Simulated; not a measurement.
# Emission and its phonon sideband, S = 50.8

A model of a colour centre with displaced harmonic modes; the modes are chosen for illustration and stand for no material. The left panel shows one vibration and how strongly an electronic transition excites it, the right one the spectrum that follows at 4 K. The transition without any vibration lies at 5.324 eV (dashed).

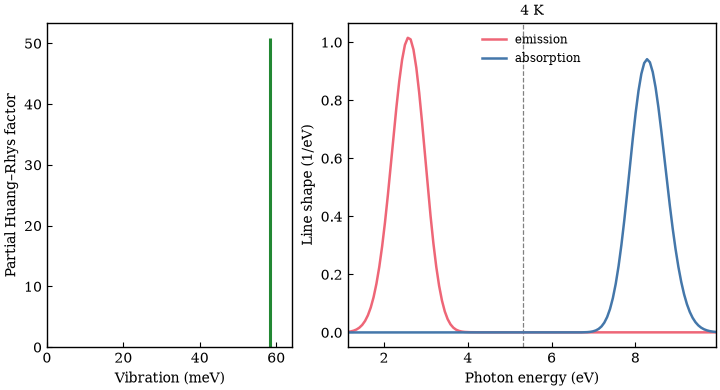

The Huang–Rhys factor is 50.80, the mean number of quanta that the transition leaves behind at low temperature, and the relaxation energy 2.97 eV. At absolute zero the zero-phonon line has a share exp(−50.80) = 8.7 × 10⁻²³ of the line shape, before the factor of the photon energy that emission and absorption add, so the spectrum is all sideband. Emission peaks at 2.566 eV and absorption at 8.278 eV, on either side of the zero-phonon line.

Values given without a source come from calculations.

The run (sum-sidebands (post-processing)) took 0.59 s on 1 thread of Arm Neoverse N1, shared host.
